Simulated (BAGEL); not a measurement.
# CH5BClP (SMILES CB(P)Cl) at B3LYP/cc-pVDZ (density fitting with qzvpp-jkfit)

Aim: the energy change on altering one bond length of CH5BClP at B3LYP/cc-pVDZ (density fitting with qzvpp-jkfit), from 2 runs. 

The results are computed with BAGEL 1.2.2.

2 further runs of the same task are left out: 2 set aside as unsound or not needed.

## 1. The system as given

The species is CH5BClP (9 atoms), meant as a singlet with charge 0. SMILES: `CB(P)Cl`. The shape is that of a GFN2-xTB optimisation. This is one conformer, not always the lowest.

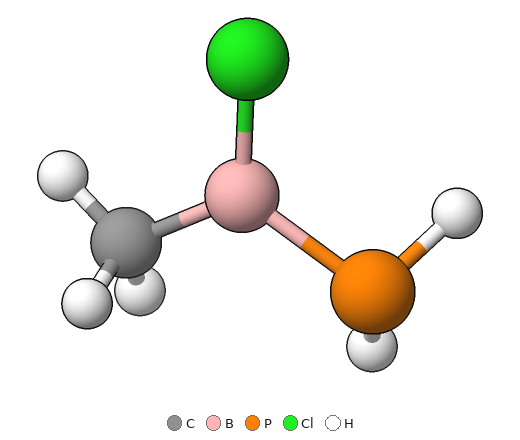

Viewed from a chosen angle; carbon grey, boron pink, phosphorus orange, chlorine green, hydrogen white.

## 2. A single-point energy at B3LYP/cc-pVDZ (density fitting with qzvpp-jkfit)

job.json

```json
{ "bagel": [

{
  "title": "molecule",
  "basis": "cc-pvdz.json",
  "df_basis": "qzvpp-jkfit",
  "angstrom": true,
  "geometry": [
    { "atom": "C", "xyz": [      -0.104010,       1.173610,      -0.518770 ] },
    { "atom": "B", "xyz": [      -0.220220,      -0.393650,      -0.369930 ] },
    { "atom": "P", "xyz": [       0.906160,      -1.373220,       0.810870 ] },
    { "atom": "Cl", "xyz": [      -1.229290,      -1.287310,      -1.425480 ] },
    { "atom": "H", "xyz": [       0.849320,       1.422560,      -0.988050 ] },
    { "atom": "H", "xyz": [      -0.103370,       1.684690,       0.442660 ] },
    { "atom": "H", "xyz": [      -0.887940,       1.609040,      -1.133070 ] },
    { "atom": "H", "xyz": [      -0.025350,      -2.287020,       1.266340 ] },
    { "atom": "H", "xyz": [       0.814710,      -0.548720,       1.915420 ] }
  ]
},

{
  "title": "ks",
  "xc_func": "b3lyp"
},

{
  "title": "print",
  "file": "orbitals.molden",
  "orbitals": true
}

]}
```

The basis set cc-pVDZ is read from a file made from the Basis Set Exchange's data (not shown).

Command:

```console
$ BAGEL_NUM_THREADS=1 BAGEL job.json > job.out
```

Log:

```text
* using 1 threads per process

  ===============================================================
  ===============================================================

  *** Geometry ***

  { "atom" : "C", "xyz" : [     -0.196550,      2.217801,     -0.980333 ] },
  { "atom" : "B", "xyz" : [     -0.416155,     -0.743891,     -0.699066 ] },
  { "atom" : "P", "xyz" : [      1.712394,     -2.595010,      1.532322 ] },
  { "atom" : "Cl", "xyz" : [     -2.323021,     -2.432663,     -2.693767 ] },
  { "atom" : "H", "xyz" : [      1.604982,      2.688249,     -1.867144 ] },
  { "atom" : "H", "xyz" : [     -0.195341,      3.183603,      0.836506 ] },
  { "atom" : "H", "xyz" : [     -1.677963,      3.040645,     -2.141192 ] },
  { "atom" : "H", "xyz" : [     -0.047905,     -4.321841,      2.393036 ] },
  { "atom" : "H", "xyz" : [      1.539579,     -1.036931,      3.619619 ] },

  Number of auxiliary basis functions:      496

  Since a DF basis is specified, we compute 2- and 3-index integrals:
    o Being stored without compression. Storage requirement is 0.031 GB

  Number of basis functions:       89
  Number of electrons      :       48

    * METHOD: MOLECULE                             0.25

  *** Kohn-Sham DFT ***

    * Removing 16950 points whose weight is below 1.00e-10
    * Grid points: 117204

  === Nuclear Repulsion ===
   185.1917277719

       - DIIS with orbital gradients will be used.

  === KS iteration (b3lyp / cc-pvdz.json) ===
      0       -833.90393090          0.09495430           0.43
      1       -792.63719951          0.15061562           0.43
      2       -790.79304694          0.10993581           0.42
      3       -846.04994291          0.10790807           0.42
      4       -860.27887667          0.07807696           0.42
      5       -866.94833688          0.02884581           0.43
      6       -867.30605240          0.02060306           0.43
      7       -866.91579142          0.02957113           0.44
      8       -867.50212312          0.01030057           0.43
      9       -867.59114518          0.00359492           0.44
     10       -867.60017648          0.00097316           0.44
     11       -867.60075357          0.00025856           0.43
     12       -867.60082515          0.00007125           0.44
     13       -867.60082805          0.00001261           0.44
     14       -867.60082817          0.00000300           0.43
     15       -867.60082818          0.00000086           0.44
     16       -867.60082818          0.00000048           0.44
     17       -867.60082818          0.00000012           0.45
     18       -867.60082818          0.00000004           0.45
     19       -867.60082818          0.00000002           0.47
     20       -867.60082818          0.00000000           0.47
    * SCF iteration converged.

    * Permanent dipole moment:
           (    0.052402,    -0.402341,    -0.237861) a.u.

    * METHOD: KS                                   9.82

    * METHOD: PRINT                                0.01

  ===============================================================
```

Run time: 11 s. Hardware: 1 thread of Arm Neoverse V2, shared host; peak memory 0.49 GiB.

## 3. The distorted shape at the same level

input.json

```json
{ "bagel": [

{
  "title": "molecule",
  "basis": "cc-pvdz.json",
  "df_basis": "qzvpp-jkfit",
  "angstrom": true,
  "geometry": [
    { "atom": "C", "xyz": [   -0.104106,    1.096927,   -0.663025 ] },
    { "atom": "B", "xyz": [   -0.220316,   -0.470333,   -0.514185 ] },
    { "atom": "P", "xyz": [    0.906064,   -1.449903,    0.666615 ] },
    { "atom": "Cl", "xyz": [   -1.229386,   -1.363993,   -1.569735 ] },
    { "atom": "H", "xyz": [    0.849224,    1.345877,   -1.132305 ] },
    { "atom": "H", "xyz": [   -0.103370,    1.684690,    0.442660 ] },
    { "atom": "H", "xyz": [   -0.888036,    1.532357,   -1.277325 ] },
    { "atom": "H", "xyz": [   -0.025446,   -2.363703,    1.122085 ] },
    { "atom": "H", "xyz": [    0.814614,   -0.625403,    1.771165 ] }
  ]
},
{ "title": "ks", "xc_func": "b3lyp" },
{ "title": "print", "file": "orbitals.molden", "orbitals": true }

]}
```

The basis set cc-pVDZ is read from a file made from the Basis Set Exchange's data (not shown).

Command:

```console
$ BAGEL_NUM_THREADS=1 BAGEL input.json > input.out
```

Log:

```text
* using 1 threads per process

  ===============================================================
  ===============================================================

  *** Geometry ***

  { "atom" : "C", "xyz" : [     -0.196732,      2.072892,     -1.252936 ] },
  { "atom" : "B", "xyz" : [     -0.416337,     -0.888801,     -0.971669 ] },
  { "atom" : "P", "xyz" : [      1.712213,     -2.739920,      1.259720 ] },
  { "atom" : "Cl", "xyz" : [     -2.323203,     -2.577573,     -2.966369 ] },
  { "atom" : "H", "xyz" : [      1.604801,      2.543339,     -2.139746 ] },
  { "atom" : "H", "xyz" : [     -0.195341,      3.183603,      0.836506 ] },
  { "atom" : "H", "xyz" : [     -1.678145,      2.895735,     -2.413794 ] },
  { "atom" : "H", "xyz" : [     -0.048086,     -4.466751,      2.120433 ] },
  { "atom" : "H", "xyz" : [      1.539397,     -1.181840,      3.347017 ] },

  Number of auxiliary basis functions:      496

  Since a DF basis is specified, we compute 2- and 3-index integrals:
    o Being stored without compression. Storage requirement is 0.031 GB

  Number of basis functions:       89
  Number of electrons      :       48

    * METHOD: MOLECULE                             0.25

  *** Kohn-Sham DFT ***

    * Removing 16734 points whose weight is below 1.00e-10
    * Grid points: 117420

  === Nuclear Repulsion ===
   184.5731578703

       - DIIS with orbital gradients will be used.

  === KS iteration (b3lyp / cc-pvdz.json) ===
      0       -834.05578158          0.09264053           0.47
      1       -793.75329105          0.15155864           0.44
      2       -832.19630227          0.09987250           0.44
      3       -851.26794853          0.11004375           0.44
      4       -861.74554650          0.07197212           0.44
      5       -866.55601402          0.03703696           0.44
      6       -867.44460646          0.01404580           0.44
      7       -867.34825905          0.01716029           0.44
      8       -867.57917425          0.00458507           0.44
      9       -867.58809800          0.00195352           0.44
     10       -867.59083071          0.00038110           0.44
     11       -867.59097198          0.00005892           0.44
     12       -867.59097394          0.00001733           0.44
     13       -867.59097410          0.00000593           0.44
     14       -867.59097412          0.00000163           0.44
     15       -867.59097412          0.00000049           0.44
     16       -867.59097412          0.00000021           0.44
     17       -867.59097412          0.00000005           0.44
     18       -867.59097412          0.00000001           0.44
    * SCF iteration converged.

    * Permanent dipole moment:
           (    0.057180,    -0.382465,    -0.206026) a.u.

    * METHOD: KS                                   9.00

    * METHOD: PRINT                                0.01

  ===============================================================
```

It took 9.6 s on 1 thread of Arm Neoverse V2, shared host; peak memory 0.49 GiB.

## 4. Results

At B3LYP/cc-pVDZ (density fitting with qzvpp-jkfit):

| quantity | value |
| --- | --- |
| first shape: total energy | -867.60083 Eh |
| first shape: dipole moment | 1.20 D |
| first shape: HOMO energy | -7.03 eV |
| first shape: LUMO energy | -1.22 eV |
| first shape: HOMO–LUMO gap | 5.81 eV |
| distorted shape: total energy | -867.59097 Eh |
| distorted shape: dipole moment | 1.11 D |
| distorted shape: HOMO energy | -7.03 eV |
| distorted shape: LUMO energy | -1.28 eV |
| distorted shape: HOMO–LUMO gap | 5.75 eV |
| energy change with the C1–H6 bond stretched from 1.089 to 1.252 Å | 0.268 eV |

With the C1–H6 bond stretched from 1.089 to 1.252 Å the energy rises by 0.27 eV (6.2 kcal/mol). The first shape isn't relaxed at this level, so the change isn't measured from a minimum.
